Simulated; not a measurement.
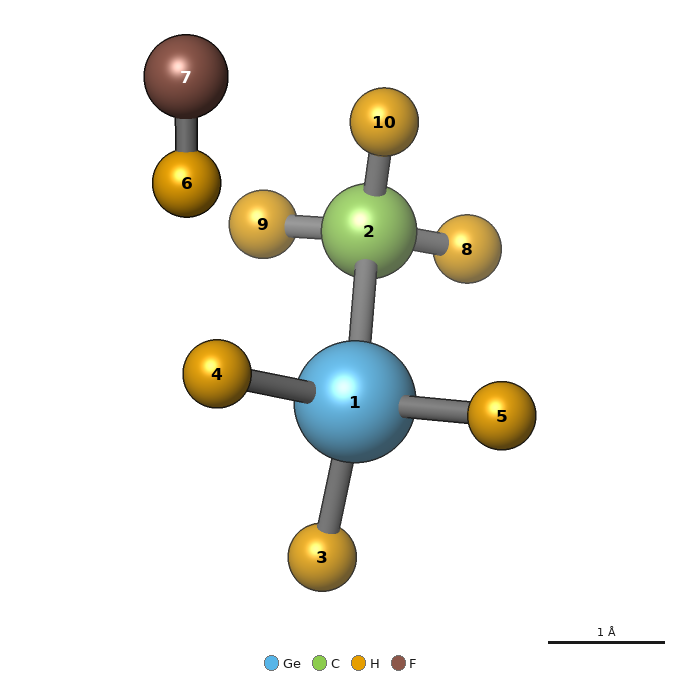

Orthographic view. Depth is shown by fading: the farther an atom, the more it takes the colour of the background. The geometry was computed by an optimisation with PBE0-D4/def2-TZVP.

List the bonded neighbours of every atom.

Ge1: C2, H3, H4, H5
C2: Ge1, H8, H9, H10
H3: Ge1
H4: Ge1
H5: Ge1
H6: F7
F7: H6
H8: C2
H9: C2
H10: C2

Cost: the PBE0-D4/def2-TZVP run behind this (10 atoms in its input) took 61 s on 4 threads of Arm Neoverse V2. The host was shared, and the program was a development build.
